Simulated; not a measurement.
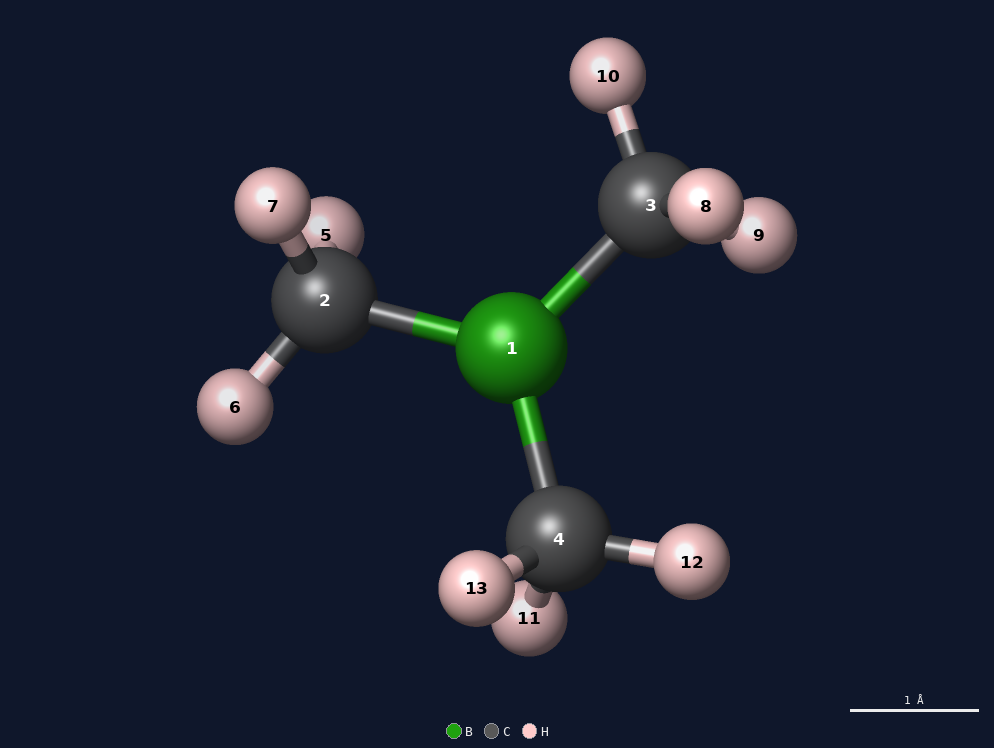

The atoms are numbered. The computed geometry is a stationary point of PBE0-D4/def2-TZVP, a saddle point of order 2.

List the bonds and their lengths.

```json
{"bond": "B1–C2", "length (Å)": "1.569"}
{"bond": "B1–C3", "length (Å)": "1.569"}
{"bond": "B1–C4", "length (Å)": "1.569"}
{"bond": "C2–H5", "length (Å)": "1.097"}
{"bond": "C2–H6", "length (Å)": "1.092"}
{"bond": "C2–H7", "length (Å)": "1.097"}
{"bond": "C3–H8", "length (Å)": "1.097"}
{"bond": "C3–H9", "length (Å)": "1.097"}
{"bond": "C3–H10", "length (Å)": "1.092"}
{"bond": "C4–H11", "length (Å)": "1.097"}
{"bond": "C4–H12", "length (Å)": "1.092"}
{"bond": "C4–H13", "length (Å)": "1.097"}
```

Timing: the PBE0-D4/def2-TZVP relaxation behind this (13 atoms in its input) took 17 s on 8 threads of Intel Xeon 6975P-C. The host was shared, so the time is rough. The program was a development build.
